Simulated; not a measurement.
System: a free Rh atom, configuration [Kr] 4d9 (high spin). Theory: scalar-relativistic Kohn-Sham, BLYP, spin-polarised, spherical densities, point nucleus (computed with the in-house radial solver).

```
Z 45
configuration [Kr] 4d5 4d4
relativity scalar-relativistic
functional b88,lyp
spin polarised
nucleus point
c 137.035999084
```

Wanted: the number of electrons inside radius r (solid) and the radial density 4πr²ρ (dashed).

The count levels off at 45 electrons. Half of them lie within 0.420 bohr, 90 % within 1.63 bohr and 99 % within 3.48 bohr. The radial density has minima at 0.0455, 0.200 and 0.713 bohr, where the count stands at 2.0, 11.1 and 29.1; these part the shells that the density resolves.

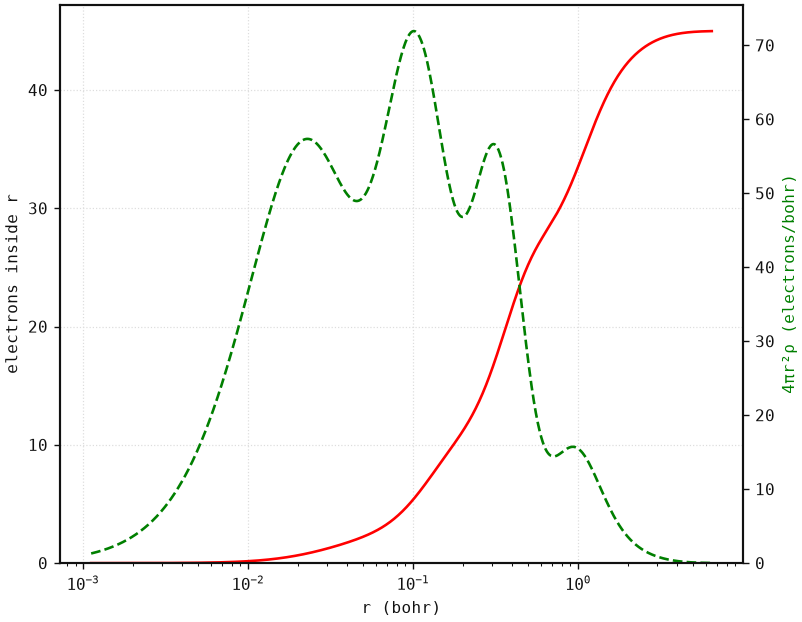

Time and hardware: the run behind this took 0.31 s (wall time) on one thread (processor not recorded).
